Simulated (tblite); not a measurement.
Frequency calculation of Si$_{4}$H$_{10}$

System: Si$_{4}$H$_{10}$ (tetrasilane).
Method: GFN2-xTB harmonic vibrations, gas phase (tblite 0.8.0).

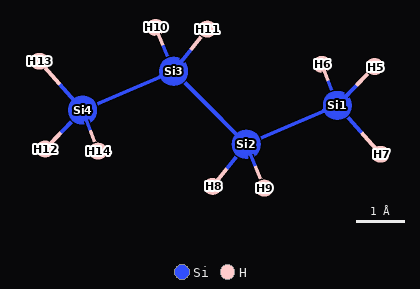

*The structure as given in the input (ball-and-stick view, seen at a tilt; atoms are numbered from 1 in the order of the input).*

### The input
```
{"job": {"kind": "ir", "xc": "GFN2-xTB", "basis": "xTB"}, "charge": 0, "multiplicity": 1}
Si     3.027431    -0.227691     0.092920
Si     0.794268    -0.826712     0.191161
Si    -0.793487     0.825602    -0.198498
Si    -3.027301     0.228336    -0.098433
H      3.342005     0.815725     1.072916
H      3.375759     0.314906    -1.223230
H      3.966804    -1.324041     0.345755
H      0.546403    -1.938233    -0.745303
H      0.512874    -1.439981     1.501800
H     -0.514391     1.437406    -1.510219
H     -0.544524     1.937834     0.736397
H     -3.344688    -0.814635    -1.078244
H     -3.966768     1.325495    -0.348880
H     -3.375741    -0.314957     1.217526
```

The first line tells a small driver script what to run in tblite; the rest is the geometry in Å.

Hardware: 1 CPU thread, shared host.

Launched with:
```bash
OMP_NUM_THREADS=1 python <driver script> task.json out
```

### Log
```
mode    cm-1     km/mol
  1      13.4      0.03
  2      30.4      0.00
  3      36.5      0.00
  4      63.5      1.08
  5     111.1      0.00
  6     295.8     47.45
  7     339.2      0.00
  8     365.5      0.00
  9     416.2     74.72
 10     425.8     35.61
 11     450.4      0.00
 12     464.7      2.37
 13     464.8      0.36
 14     508.5      0.00
 15     557.0      4.67
 16     578.7   1432.07
 17     588.6      0.17
 18     673.4      0.01
 19     778.9   1127.78
 20     787.2      0.45
 21     814.4     66.35
 22     815.0     85.66
 23     826.4      2.38
 24     828.4    232.95
 25     838.3    463.08
 26     849.4      0.10
 27    2127.9      1.90
 28    2131.4      0.54
 29    2144.0    572.30
 30    2148.5    255.57
 31    2225.7    150.20
 32    2228.3    665.51
 33    2229.5     31.89
 34    2232.8     59.52
 35    2233.4    946.94
 36    2235.9    229.49
ZPE 208.501  H(298)-E 239.741  G(298)-E 116.614 kJ/mol  S 412.97 J/(mol K)
```

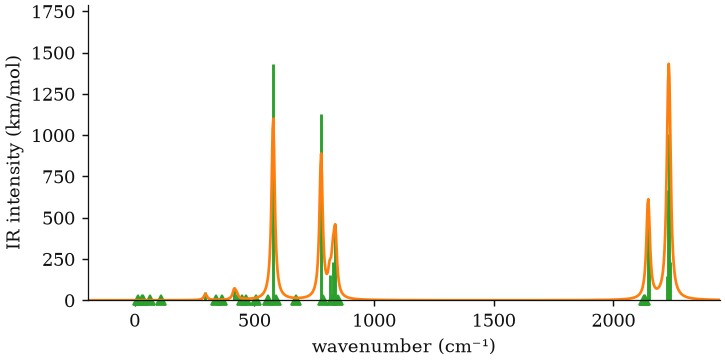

*Harmonic infrared spectrum, unscaled: sticks (degenerate modes added up, dark ones marked on the axis) with a Lorentzian envelope of 16 cm⁻¹ full width, scaled to the tallest stick.*

36 modes from 13 to 2236 cm⁻¹, none imaginary. The strongest line is at 579 cm⁻¹ (1432 km/mol).

### Summary

```tsv
quantity	value
outcome	converged
total energy	−325.7904 eV
zero-point energy	49.8330 kcal/mol
wall time	0.92 s
peak memory	0.19 GiB
```

Hardware used: one thread of Arm Neoverse N1. The machine was shared with other jobs.
